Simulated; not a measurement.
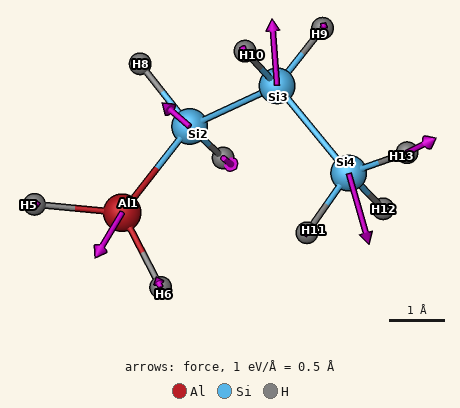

Starting geometry of AlSi3H9 (coarse preliminary run) with the computed forces as purple arrows. Style: ball-and-stick. Shown at a tilt.

The start comes from a force field.

Level of theory: RKS PBE-D4/def2-SVP.

Input file:
```yaml
crystal:
  periodic: [false, false, false]
  atoms:
    - {symbol: Al, position_ang: [-0.680000, 1.131000, -2.077700]}
    - {symbol: Si, position_ang: [0.469700, -0.723400, -1.365900]}
    - {symbol: Si, position_ang: [1.100000, -0.398900, 0.729200]}
    - {symbol: Si, position_ang: [-0.591800, -0.080600, 2.025100]}
    - {symbol: H, position_ang: [-0.211200, 2.010200, -3.362700]}
    - {symbol: H, position_ang: [-2.044000, 1.642400, -1.305500]}
    - {symbol: H, position_ang: [-0.367900, -1.903300, -1.424700]}
    - {symbol: H, position_ang: [1.688100, -0.903200, -2.231100]}
    - {symbol: H, position_ang: [1.879900, -1.562700, 1.252800]}
    - {symbol: H, position_ang: [1.996400, 0.790400, 0.834000]}
    - {symbol: H, position_ang: [-1.416100, 1.086000, 1.571300]}
    - {symbol: H, position_ang: [-1.510300, -1.270400, 1.964800]}
    - {symbol: H, position_ang: [-0.292400, 0.147800, 3.405200]}
basis:
  gaussian: {orbitals: def2-SVP}
hamiltonian: {xc: pbe, dispersion: d4}
relax: {f_tol: 0.03, max_steps: 200}
```

Command:
```bash
dft run in.yaml --threads 4 --pin off --events-out ev --progress --plain --max-ram 10444MiB
```

> Is this structure relaxed? If not, where do the atoms go?

It isn't relaxed: the largest force vector, on Si4, is 2.75 eV/Å. The final displacements have little in common with the starting forces (cosine between the two patterns 0.06). The atom that moves furthest after the best rigid fit is H5 (2.02 Å). By element the largest moves are H 2.02 Å, Al 0.75 Å, Si 0.43 Å. Some distances before and after: Al1–H11 3.723 → 2.010 Å, Al1–Si4 4.279 → 3.220 Å, Si3–Si4 2.155 → 2.353 Å, Al1–Si2 2.295 → 2.477 Å. Among the angles between lasting bonds that change: Si2–Si3–Si4 111.6° → 95.5°, Al1–Si2–Si3 108.5° → 96.6°, Si2–Si3–H9 111.5° → 121.1°. Among other motions, groups turn about Al1–Si2 by about 60°. The energy falls by 18.6 kcal/mol in 27 accepted moves (28 points after the start). Largest force component: 2.7 eV/Å at the start, 0.021 eV/Å at the end. The line search rejected the trial step at point 13 of the run, counted from 0. The forces were under the threshold at step 3 (counted from 0), but the run went on from there.

Timing: a run of the calculation behind this (13 atoms in its input) took 42 s of wall time on 4 threads of Arm Neoverse V1. The host was shared with other jobs. The program was a development build.
